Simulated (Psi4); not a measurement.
**CH5Sb (SbH2Me): TPSS/def2-QZVPPD (density fitting, core potential, sweep point 7)**

Aim: the vertical ionisation energy of CH5Sb (SbH2Me) at TPSS/def2-QZVPPD (density fitting, core potential, sweep point 7), from 2 runs. 

Program for the calculation: Psi4 1.11.

## (1) The system as given

CH5Sb: 7 atoms, total charge 0, spin state singlet. As SMILES, `[H][Sb]([H])[CH3]`. The shape comes from GFN2-xTB, which is rough for such elements, and wasn't checked as a minimum.

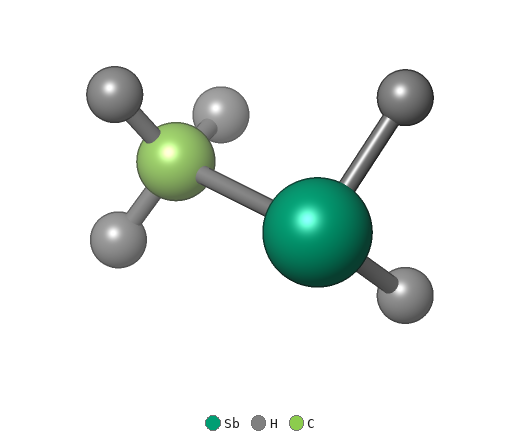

The structure, seen from a chosen angle (antimony teal, hydrogen grey, carbon green).

## (2) A single-point energy at TPSS/def2-QZVPPD (density fitting, core potential, sweep point 7)

input.in reads:

```
memory 1600 MB

molecule {
  0 1
  Sb     0.481680     0.855550     1.018360
  H      1.866950     0.859560     0.037930
  H     -0.182310     2.048230     0.009780
  C     -0.424670    -0.735470    -0.124450
  H      0.063880    -1.674370     0.109640
  H     -0.331280    -0.537570    -1.185660
  H     -1.474250    -0.815930     0.134400
  symmetry c1
}

set {
  reference            rks
  puream               true
  scf_type             df
  dft_radial_points    99
  dft_spherical_points 590
}

e_tot, wfn = energy('tpss/def2-QZVPPD', return_wfn=True)
```

Run with:

```console
$ psi4 -i input.in -o input.out -n 1
```

input.out, shortened:

```text
[...]
    !!!  WARNING: ECP capability is in beta. Please check occupations closely.  !!!
[...]
  Running in c1 symmetry.
[...]
  Nuclear repulsion =   74.751963545535205
[...]
  Multiplicity = 1
[...]
  Nalpha       = 17
  Nbeta        = 17
[...]
    Number of basis functions: 316
[...]
   @DF-RKS iter   1:  -280.56263772530519   -9.59849e-01   4.01820e-03 DIIS/ADIIS
[...]
   @DF-RKS iter   9:  -281.28864916084467   -2.35921e-07   7.92266e-07 DIIS
[...]
    Orbital Energies [Eh]
    ---------------------
    Doubly Occupied:
       1A     -9.985047     2A     -5.517777     3A     -3.777913
       4A     -3.777579     5A     -3.772630     6A     -1.198821
       7A     -1.198419     8A     -1.194558     9A     -1.194275
      10A     -1.191927    11A     -0.651086    12A     -0.507064
      13A     -0.376177    14A     -0.374348    15A     -0.297558
      16A     -0.285327    17A     -0.229338
[...]
  @DF-RKS Final Energy:  -281.28864916084467
   => Energetics <=
    Nuclear Repulsion Energy =             74.7519635455352045
    One-Electron Energy =                -622.9015942919982081
    Two-Electron Energy =                 293.4454883365253295
    DFT Exchange-Correlation Energy =     -26.5845067509070070
    Empirical Dispersion Energy =           0.0000000000000000
    VV10 Nonlocal Energy =                  0.0000000000000000
    Total Energy =                       -281.2886491608446704
[...]
 Multipole Moments:
 ------------------------------------------------------------------------------------
     Multipole            Electronic (a.u.)      Nuclear  (a.u.)        Total (a.u.)
 ------------------------------------------------------------------------------------
 L = 1.  Multiply by 2.5417464519 to convert [e a0] to [Debye]
 Dipole X            :          8.5682886           -8.7122646           -0.1439760
 Dipole Y            :         15.1448600          -15.3930765           -0.2482164
 Dipole Z            :         15.0593296          -15.0715766           -0.0122470
 Magnitude           :                                                    0.2872115
[...]
```

Wall time 94 s (1 thread of Intel Xeon 6975P-C (Granite Rapids), shared host); peak memory 1.3 GiB.

## (3) The doublet cation, same level

input.dat reads:

```
memory 1600 mb

molecule system {
  1 2
  Sb     0.481680     0.855550     1.018360
  H      1.866950     0.859560     0.037930
  H     -0.182310     2.048230     0.009780
  C     -0.424670    -0.735470    -0.124450
  H      0.063880    -1.674370     0.109640
  H     -0.331280    -0.537570    -1.185660
  H     -1.474250    -0.815930     0.134400
  symmetry c1
}

set globals {
  reference            uks
  puream               true
  scf_type             df
  dft_radial_points    99
  dft_spherical_points 590
  maxiter              150
}

energy("tpss/def2-QZVPPD")
```

Run with:

```console
$ psi4 -i input.dat -o output.dat -n 1
```

output.dat, shortened:

```text
[...]
    !!!  WARNING: ECP capability is in beta. Please check occupations closely.  !!!
[...]
  Running in c1 symmetry.
[...]
  Nuclear repulsion =   74.751963545535205
[...]
  Multiplicity = 2
[...]
  Nalpha       = 17
  Nbeta        = 16
[...]
    Number of basis functions: 316
[...]
   @DF-UKS iter   1:  -280.40831138250695   -8.05523e-01   3.59376e-03 DIIS/ADIIS
[...]
   @DF-UKS iter  11:  -280.94733417058313   -7.03922e-08   2.31650e-07 DIIS
[...]
   @S^2 Observed:                7.526614379E-01
[...]
    Orbital Energies [Eh]
    ---------------------
    Alpha Occupied:
       1A    -10.218206     2A     -5.800697     3A     -4.062457
       4A     -4.057373     5A     -4.056906     6A     -1.481594
       7A     -1.480560     8A     -1.480176     9A     -1.475600
      10A     -1.474715    11A     -0.881218    12A     -0.763183
      13A     -0.597144    14A     -0.591956    15A     -0.536515
      16A     -0.526657    17A     -0.500918
    Alpha Virtual:
      18A     -0.261652    19A     -0.254824    20A     -0.190725
      21A     -0.136207    22A     -0.132798    23A     -0.110865
      24A     -0.108740    25A     -0.104512    26A     -0.101647
[...]
  @DF-UKS Final Energy:  -280.94733417058313
   => Energetics <=
    Nuclear Repulsion Energy =             74.7519635455352045
    One-Electron Energy =                -614.0826189969805000
    Two-Electron Energy =                 284.6901238291194431
    DFT Exchange-Correlation Energy =     -26.3068025482573020
    Empirical Dispersion Energy =           0.0000000000000000
    VV10 Nonlocal Energy =                  0.0000000000000000
    Total Energy =                       -280.9473341705831331
[...]
 Multipole Moments:
 ------------------------------------------------------------------------------------
     Multipole            Electronic (a.u.)      Nuclear  (a.u.)        Total (a.u.)
 ------------------------------------------------------------------------------------
 L = 1.  Multiply by 2.5417464519 to convert [e a0] to [Debye]
 Dipole X            :          8.4775601           -8.7122646           -0.2347045
 Dipole Y            :         14.9836089          -15.3930765           -0.4094675
 Dipole Z            :         14.8445288          -15.0715766           -0.2270477
 Magnitude           :                                                    0.5237371
[...]
```

It took 3.1 min on 1 thread of Intel Xeon 6975P-C (Granite Rapids), shared host; peak memory 1.3 GiB.

## (4) Summary of results

At TPSS/def2-QZVPPD (density fitting, core potential, sweep point 7):

| quantity | value |
| --- | --- |
| singlet CH5Sb: total energy | -281.28865 Eh |
| singlet CH5Sb: dipole moment | 0.73 D |
| singlet CH5Sb: HOMO energy | -6.24 eV |
| singlet CH5Sb: LUMO energy | -1.03 eV |
| singlet CH5Sb: HOMO–LUMO gap | 5.21 eV |
| doublet cation: total energy | -280.94733 Eh |
| doublet cation: HOMO energy (highest over α and β) | -13.63 eV |
| doublet cation: LUMO energy (lowest over α and β) | -12.32 eV |
| doublet cation: ⟨S²⟩ | 0.753 |
| vertical ionisation energy (to the doublet cation) | 9.288 eV |

What this shows: The vertical ionisation energy comes to 9.29 eV (214 kcal/mol). The negative HOMO energy of the first species, 6.24 eV, lies 3.05 eV below that difference.
